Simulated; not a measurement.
# C2H6AlI (SMILES C[CH2][AlH][I]): what the fields show

Input file:

```
crystal:
  periodic: [false, false, false]
  atoms:
    - {symbol: C, position_ang: [0.717729, -0.312278, 0.301100]}
    - {symbol: C, position_ang: [0.437417, -0.166650, 1.815721]}
    - {symbol: Al, position_ang: [-0.812304, -0.868229, -0.813118]}
    - {symbol: I, position_ang: [-0.442703, -1.101081, -3.293353]}
    - {symbol: H, position_ang: [-2.275349, -1.187535, -0.275738]}
    - {symbol: H, position_ang: [0.088279, -1.119376, 2.265432]}
    - {symbol: H, position_ang: [1.104128, 0.641540, -0.124719]}
    - {symbol: H, position_ang: [-0.347211, 0.591238, 2.020125]}
    - {symbol: H, position_ang: [1.344045, 0.144621, 2.376478]}
    - {symbol: H, position_ang: [1.537179, -1.044249, 0.118160]}
basis:
  gaussian: {orbitals: def2-TZVPD}
hamiltonian: {xc: {name: PBE0}}
output: {forces: true, orbitals: {seedname: orbitals}}
```

Run with:

```sh
dft run input.yaml --threads 2 --pin off --max-ram 4350MiB --events-out events.jsonl --progress --plain --runs-dir runs
```

Geometry: BLYP-D3(BJ)/def2-SVP; core potentials replace the inner electrons of I.

Method: isolated molecule in a Gaussian basis; Kohn-Sham density functional theory, functional PBE0.

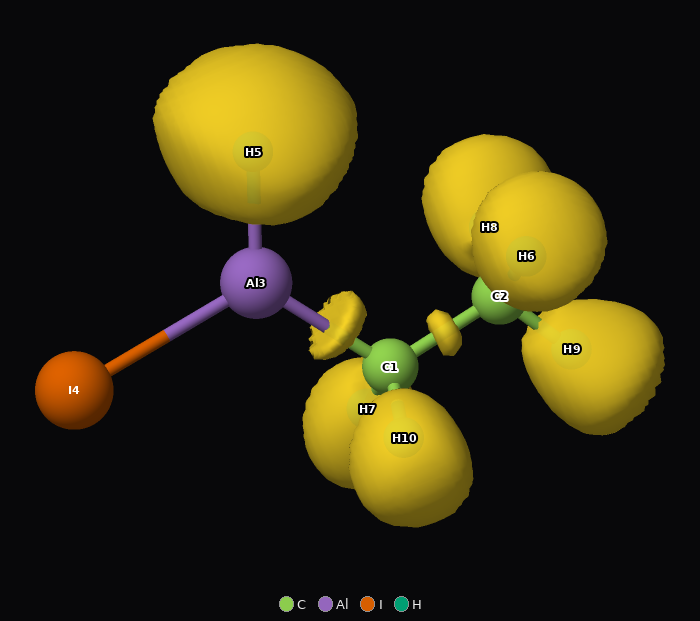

Figure 1. Isosurface of the ELF at 0.9 (yellow), seen at a tilt. Only the valence region is drawn (cores and ρ < 0.01 e/Å³ removed).

Identify the bonds, lone pairs and shells in this picture.

At this value the surface marks out one region between bonded Al–C atoms (shared pairs), one region between bonded C–C atoms (shared pairs) and six regions around hydrogen nuclei. Profiles from the grid: C–C (1.55 Å): the ELF peaks at about 0.95 between the atoms (a shared electron pair). C–Al (1.97 Å): the ELF peaks at about 0.95 between the atoms; a polar covalent bond.

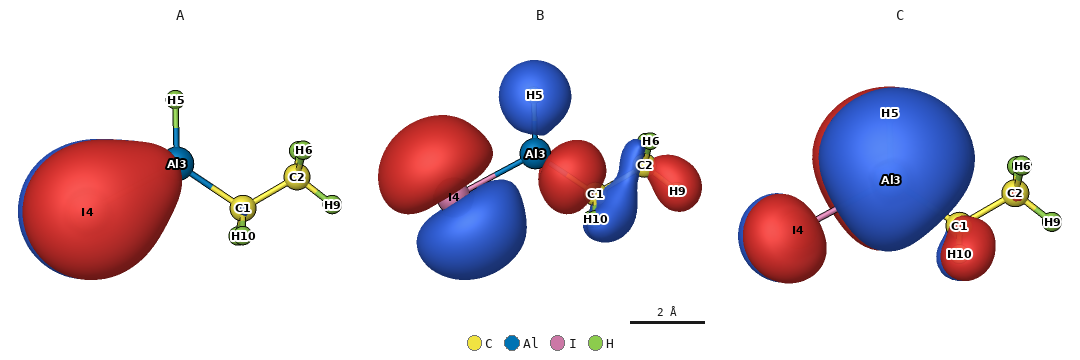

Figure 2. Three frontier orbitals at ±0.06 Å⁻³ᐟ² (blue and red are the two phases), in no order.

Order the three orbitals by energy and name them.

A is the HOMO−1 (−7.78 eV). It lies mainly on I4 (about 90 %); largely a lone pair of I4. B is the HOMO (−7.40 eV). It lies mainly on I4 (about 70 %), C1 (about 10 %) and Al3 (about 10 %); largely a lone pair of I4. C is the LUMO (−1.50 eV). It lies mainly on Al3 (about 70 %), I4 (about 15 %) and H5 (about 5 %).

What is the HOMO–LUMO gap?

5.90 eV between the orbital energies.

Time and hardware: the run behind this (10 atoms in its input) took 9.6 s of wall time on 2 threads of Arm Neoverse V1. The host was shared, so the time is rough. The program was a development build.
